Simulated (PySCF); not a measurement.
Run report: C3H11NSi2, excited-state calculation

- system: C3H11NSi2, SMILES N[Si@H]1CCC[SiH2]1
- method: TDA KT2/def2-SVPD, vertical, gas phase, core orbitals frozen in the response (PySCF 2.14.0)

The geometry comes from this level: GFN2-xTB. It belongs to a series of runs on one base structure; here: KT2/def2-SVPD; 12 states, TDA; damp 0.3.

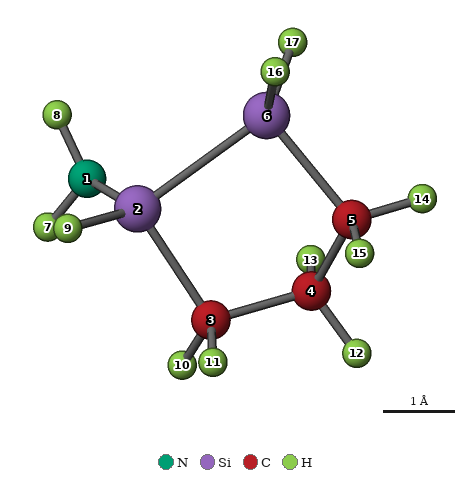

**Figure 1.** The structure as given in the input (ball-and-stick view, seen at a tilt; atoms are numbered from 1 in the order of the input).

Input file
```
{"job": {"kind": "uv", "xc": "KT2", "basis": "def2-SVPD", "nstates": 12, "ntriplets": 0, "tda": true, "scf": {"damp": 0.3}}, "charge": 0, "multiplicity": 1}
N      2.306393    -0.228112     0.922116
Si     1.308435     0.117587    -0.447993
C      0.005096    -1.279146    -0.555464
C     -1.231701    -0.862876     0.242731
C     -1.706567     0.541208    -0.137343
Si    -0.239023     1.756124     0.038279
H      2.767587    -1.123269     0.974342
H      2.926551     0.487964     1.263392
H      2.056425     0.172148    -1.723618
H      0.371000    -2.236669    -0.184075
H     -0.280358    -1.435555    -1.597294
H     -2.039119    -1.586127     0.084058
H     -0.986468    -0.877951     1.308262
H     -2.564914     0.816819     0.475985
H     -2.054552     0.529945    -1.172943
H     -0.409599     2.882501    -0.888975
H     -0.236183     2.337440     1.388629
```

The first line tells a small driver script what to run in PySCF; the rest is the geometry in Å.

Machine: 1 CPU thread, shared host.

Launched with:
```bash
OMP_NUM_THREADS=1 python <driver script> task.json out
```

The program's output
```
final grid: 127560 points
cycle   1  E = -762.3227974374  dE =  3.560e-01  |g| = 6.879e-01  |ddm| = 5.781e+00
cycle   2  E = -762.0006253523  dE =  3.222e-01  |g| = 1.285e+00  |ddm| = 2.878e+00
cycle   3  E = -762.4475676523  dE = -4.469e-01  |g| = 9.601e-02  |ddm| = 2.002e+00
cycle   4  E = -762.4504745662  dE = -2.907e-03  |g| = 4.384e-02  |ddm| = 3.391e-01
cycle   5  E = -762.4509256848  dE = -4.511e-04  |g| = 1.732e-02  |ddm| = 9.094e-02
cycle   6  E = -762.4510156768  dE = -8.999e-05  |g| = 3.847e-03  |ddm| = 3.565e-02
cycle   7  E = -762.4510198329  dE = -4.156e-06  |g| = 9.833e-04  |ddm| = 7.975e-03
cycle   8  E = -762.4510200933  dE = -2.604e-07  |g| = 2.308e-04  |ddm| = 1.936e-03
cycle   9  E = -762.4510201075  dE = -1.424e-08  |g| = 7.549e-05  |ddm| = 5.432e-04
cycle  10  E = -762.4510201093  dE = -1.724e-09  |g| = 1.649e-05  |ddm| = 1.881e-04
cycle  11  E = -762.4510201093  dE = -4.502e-11  |g| = 1.159e-05  |ddm| = 5.237e-05
converged SCF energy = -762.4510201093

Static polarisability (au): isotropic 101.625, principal 88.774 105.660 110.441

Singlet excitations
state   eV       nm        f      main configurations
  1   5.0608    245.0   0.00307   H->L 0.99
  2   5.5839    222.0   0.00843   H->L+1 0.97
  3   5.7139    217.0   0.02037   H-1->L 0.92
  4   6.0632    204.5   0.02272   H->L+2 0.89
  5   6.1553    201.4   0.00716   H->L+3 0.85
  6   6.2620    198.0   0.06692   H-1->L+1 0.80, H->L+3 0.09
  7   6.6001    187.9   0.01246   H-1->L+2 0.53, H-1->L+3 0.23, H-2->L 0.20
  8   6.6508    186.4   0.00752   H->L+4 0.88, H-3->L 0.10
  9   6.6989    185.1   0.01548   H-2->L 0.65, H-1->L+3 0.09, H-3->L 0.09
 10   6.8834    180.1   0.02704   H-1->L+3 0.44, H-3->L 0.23, H-1->L+2 0.15
 11   6.9318    178.9   0.00679   H->L+5 0.88
 12   6.9648    178.0   0.03713   H-3->L 0.40, H-4->L 0.22, H->L+5 0.11
```

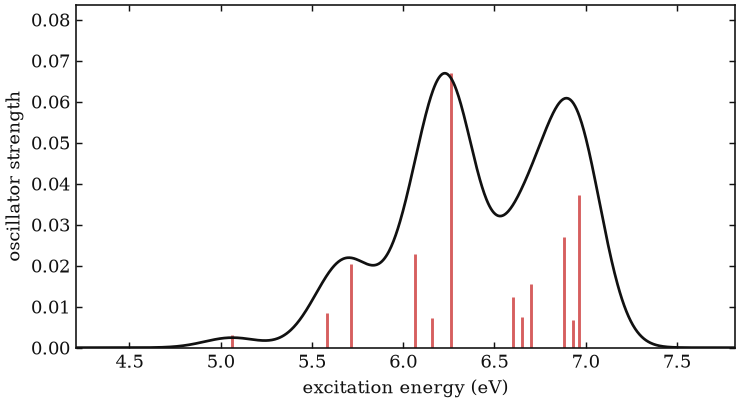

**Figure 2.** Computed excitations as sticks (degenerate states added up, dark ones marked on the axis), with a Gaussian envelope of 0.35 eV full width at half maximum, scaled to the tallest. Of the 12 states the lowest lies at 5.06 eV (f = 0.003); the strongest line is at 6.26 eV, or 198 nm (f = 0.067).

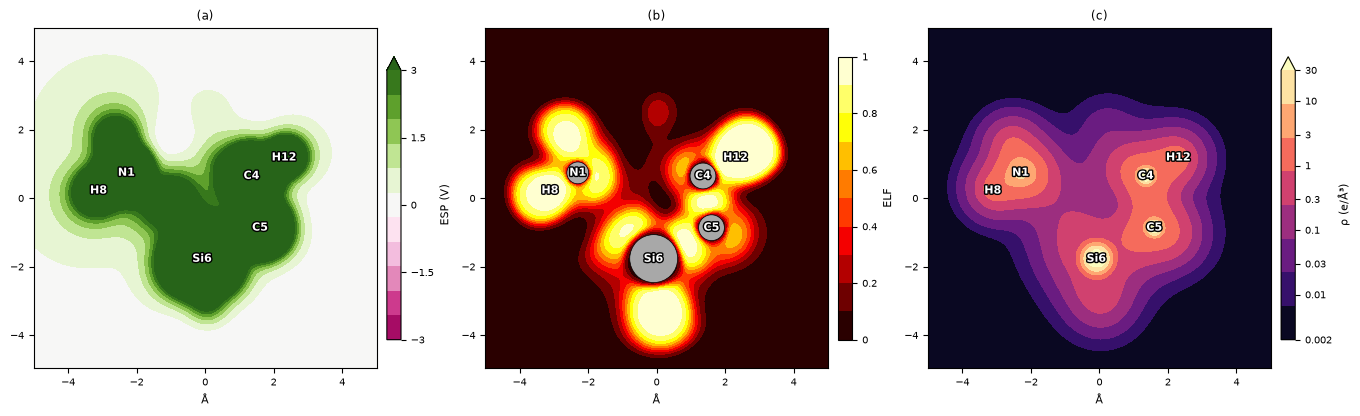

**Figure 3.** (a) molecular electrostatic potential; (b) ELF; (c) electron density on the plane of atoms C4, C5 and Si6. Grey discs, where drawn, cover atomic cores. Atoms in the plane: N, C, Si and H. The potential has no marked negative region in this plane.

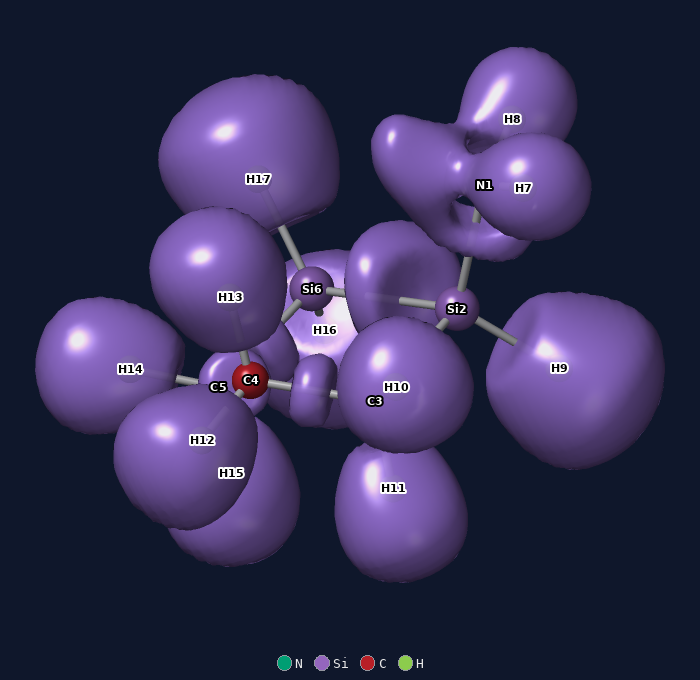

**Figure 4.** Isosurface of the ELF at 0.8 (purple), seen at an oblique angle. Only the valence region is drawn (cores and ρ < 0.01 e/Å³ removed). Along the contacts the grid gives the following. C–C (1.53 Å): the ELF peaks at about 0.95 between the atoms, which marks a shared electron pair. Si–N (1.73 Å): the ELF peaks at about 0.90 between the atoms, which marks a shared but strongly polarised pair.

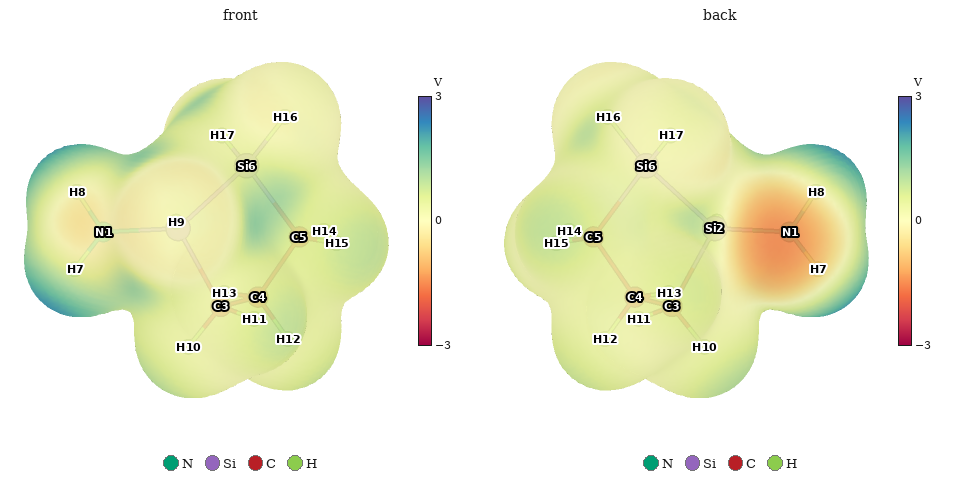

**Figure 5.** The molecular electrostatic potential painted on the density surface at 0.004 e/bohr³, seen at a tilt and from behind; the colour scale runs from red (negative) to blue (positive). A positive charge is drawn to the negative regions and a negative charge to the positive ones. Its dipole moment is 1.03 D.

Summary

```csv
quantity,value
outcome,converged
total energy,−762.451020 hartree
HOMO,−5.90 eV
LUMO,−0.93 eV
dipole moment,1.03 D
mean polarisability,101.63 a.u.
lowest excitation,5.06 eV
wall time,58 s
peak memory,0.83 GiB
```

Notes

Settings chosen away from the usual ones: KT2/def2-SVPD; 12 states, TDA; damp 0.3.
